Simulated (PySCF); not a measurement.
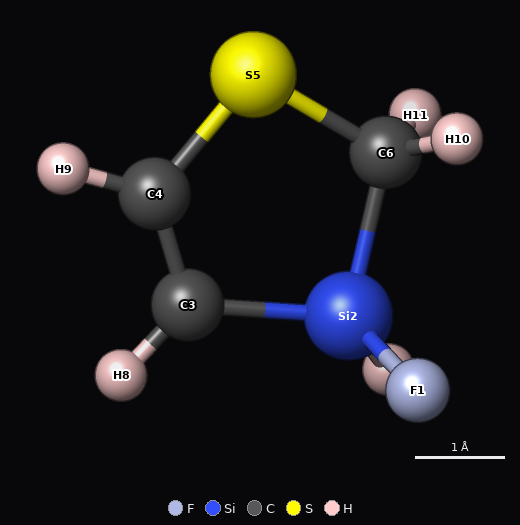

Figure 1. The structure as given in the input (ball-and-stick view, seen at a tilt; atoms are numbered from 1 in the order of the input).

Run report: C3H5FSSi, NMR shielding calculation

System: C3H5FSSi.
Method: GIAO WP04/pcSseg-2 NMR shielding, non-relativistic, gas phase (PySCF 2.14.0).

The geometry comes from this level: PBE0-D3(BJ)/def2-SVP. Figures and captions count atoms from 1; the log counts them from 0 in places.

The input:
```
{"job": {"kind": "nmr", "xc": "WP04", "basis": "pcSseg-2", "pop": false}, "charge": 0, "multiplicity": 1}
F     -1.344287    -1.522011    -0.941215
Si    -0.451519    -0.790767     0.212930
C      1.282012    -0.465851    -0.308369
C      1.512501     0.851498    -0.492362
S      0.310611     2.086064    -0.207446
C     -1.015456     1.006305     0.403749
H     -0.658931    -1.617113     1.432559
H      2.080553    -1.186486    -0.499748
H      2.471653     1.257537    -0.835739
H     -1.930463     1.193525    -0.179504
H     -1.222309     1.258892     1.455167
```

The first line tells a small driver script what to run in PySCF; the rest is the geometry in Å.

Launch command:
```bash
OMP_NUM_THREADS=1 python <driver script> task.json out
```

Output:
```
coarse grid: 10696 points
cycle   1  E = -916.5582867231  dE =  6.134e-01  |g| = 1.018e+00  |ddm| = 2.552e+00
cycle   2  E = -916.2377563713  dE =  3.205e-01  |g| = 1.700e+00  |ddm| = 1.513e+00
cycle   3  E = -916.7294081543  dE = -4.917e-01  |g| = 1.938e-01  |ddm| = 1.071e+00
cycle   4  E = -916.7359181527  dE = -6.510e-03  |g| = 7.686e-02  |ddm| = 1.949e-01
cycle   5  E = -916.7371970989  dE = -1.279e-03  |g| = 3.258e-02  |ddm| = 7.004e-02
cycle   6  E = -916.7374127335  dE = -2.156e-04  |g| = 1.229e-02  |ddm| = 2.600e-02
cycle   7  E = -916.7374472033  dE = -3.447e-05  |g| = 3.420e-03  |ddm| = 1.011e-02
cycle   8  E = -916.7374497089  dE = -2.506e-06  |g| = 1.053e-03  |ddm| = 3.657e-03
final grid: 95760 points
cycle   9  E = -916.7477617773  dE = -9.316e-05  |g| = 5.875e-03  |ddm| = 4.245e-02
cycle  10  E = -916.7477519685  dE =  9.809e-06  |g| = 8.378e-03  |ddm| = 9.160e-03
cycle  11  E = -916.7477696768  dE = -1.771e-05  |g| = 1.100e-03  |ddm| = 6.156e-03
cycle  12  E = -916.7477699169  dE = -2.401e-07  |g| = 4.567e-04  |ddm| = 1.238e-03
cycle  13  E = -916.7477699574  dE = -4.045e-08  |g| = 1.550e-04  |ddm| = 3.854e-04
cycle  14  E = -916.7477699618  dE = -4.462e-09  |g| = 7.175e-05  |ddm| = 1.800e-04
cycle  15  E = -916.7477699632  dE = -1.332e-09  |g| = 1.800e-05  |ddm| = 6.716e-05
cycle  16  E = -916.7477699633  dE = -7.617e-11  |g| = 4.521e-06  |ddm| = 1.489e-05
```

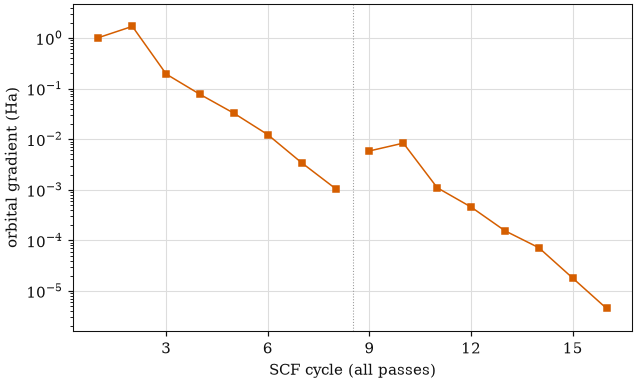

Figure 2. Convergence of the self-consistent field: orbital gradient against the SCF cycle. The dotted line marks the change from a coarse to the final integration grid. The first 8 cycles use a coarse grid, the final grid takes over at cycle 9, and the field converges after 16 cycles in all.

```
converged SCF energy = -916.7477699633

GIAO shielding tensors (ppm)
atom      isotropic    diamagn.    paramagn.     s11        s22        s33       span
  0 F      350.512     472.099    -121.586    317.809    356.314    377.414     59.605
  1 Si     315.432     879.102    -563.670    277.069    324.392    344.834     67.764
  2 C       52.289     257.941    -205.653    -53.009     49.793    160.082    213.091
  3 C       -2.431     254.390    -256.820   -126.978     -1.001    120.687    247.665
  4 S      337.667    1059.598    -721.931    142.148    278.301    592.551    450.403
  5 C      154.336     250.378     -96.042    144.404    148.997    169.607     25.203
  6 H       26.484      29.810      -3.326     23.401     24.614     31.439      8.038
  7 H       25.796      30.669      -4.872     24.672     24.949     27.769      3.097
  8 H       24.174      28.318      -4.145     22.602     23.604     26.314      3.712
  9 H       29.567      30.667      -1.100     24.995     27.526     36.179     11.183
 10 H       29.676      30.631      -0.955     23.781     28.072     37.175     13.394
```

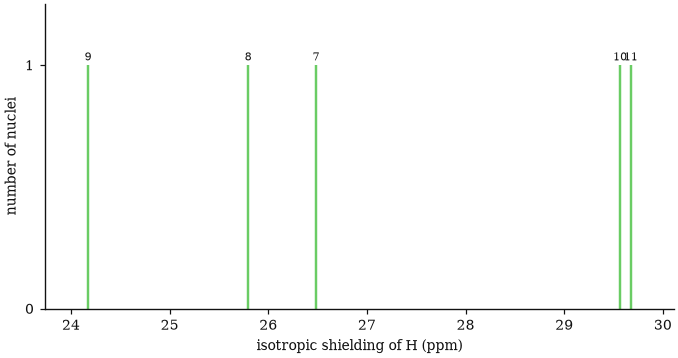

Figure 3. Isotropic shieldings of the hydrogen nuclei in this fixed geometry, labelled by atom number; shielding grows to the right, so chemical shift grows to the left. The least shielded is H9 (24.2 ppm), the most shielded H11 (29.7 ppm).

Summary:

| quantity | value |
| --- | --- |
| outcome | converged |
| total energy | −916.747770 hartree |
| HOMO | −7.70 eV |
| LUMO | −2.83 eV |
| dipole moment | 1.54 D |
| isotropic shielding, F | 350.5 ppm |
| isotropic shielding, Si | 315.4 ppm |
| isotropic shielding, C | −2.4 to 154.3 ppm |
| isotropic shielding, S | 337.7 ppm |
| isotropic shielding, H | 24.2 to 29.7 ppm |
| hardware | 1 CPU thread, shared host |
| wall time | 31 s |
| peak memory | 1.3 GiB |

Hardware used: one thread of Intel Xeon 6975P-C. The machine was shared with other jobs.
